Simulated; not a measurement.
A ladder of methods for SiH3F (SMILES F[SiH3])

SiH3F: 5 atoms, total charge 0, spin state singlet. As SMILES, `F[SiH3]`. The shape was relaxed beforehand at PBE0/def2-SVP.

```xyz
5

F    -1.2947    0.1656    0.8716
Si    0.0435   -0.0194   -0.0309
H    -0.3641   -0.1939   -1.4524
H     0.7765   -1.2230    0.4498
H     0.8888    1.1971    0.1204
```

Quantity: the dissociation energy of the Si2–F1 bond into doublet SiH3 and doublet F (shapes relaxed at PBE0/def2-SVP, no zero-point term), in eV. The values are calculated.

| level | kind | program | value (eV) | less CCSD(T)/def2-TZVPP | CPU time (all runs) |
| --- | --- | --- | --- | --- | --- |
| HF/def2-TZVPP | Hartree–Fock | unnamed code | 4.95 | -1.52 | 0.73 s |
| SVWN5/def2-TZVPP | LDA | unnamed code | 7.41 | +0.94 | 1.1 s |
| BLYP/def2-TZVPP | GGA | unnamed code | 6.49 | +0.02 | 1.9 s |
| r2SCAN/def2-TZVPP | meta-GGA | unnamed code | 6.42 | -0.05 | 4.3 s |
| B3LYP/def2-TZVPP | global hybrid | unnamed code | 6.45 | -0.02 | 2.1 s |
| PBE0-D4/def2-TZVPP | global hybrid | unnamed code | 6.35 | -0.12 | 2 s |
| CAM-B3LYP/def2-TZVPP | range-separated hybrid | unnamed code | 6.58 | +0.11 | 2.5 s |
| B2PLYP/def2-TZVPP | double hybrid | unnamed code | 6.54 | +0.07 | 3.4 s |
| CCSD(T)/def2-TZVPP | coupled cluster or CI | unnamed code | 6.47 | 0.00 | 6.6 s |

CCSD(T)/def2-TZVPP is the highest level here, not the true value. The values span 4.95 to 7.41 eV. Hartree–Fock misses the correlation of the electron pair that is broken and comes out low. Measured bond enthalpies also hold zero-point and thermal terms, a few tenths of an eV less. Times are those of the runs behind each value, whatever else they computed, on shared processors: orders of magnitude only.

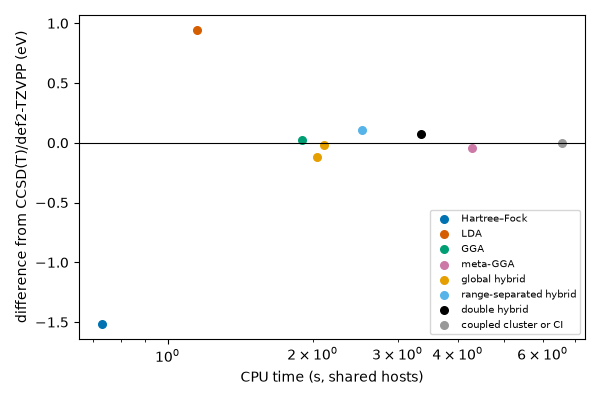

Difference from CCSD(T)/def2-TZVPP against processor time, one point a level.

Hardware used for the timed runs behind this: one thread of Arm Neoverse V2. The hosts were shared, and the program was a development build.
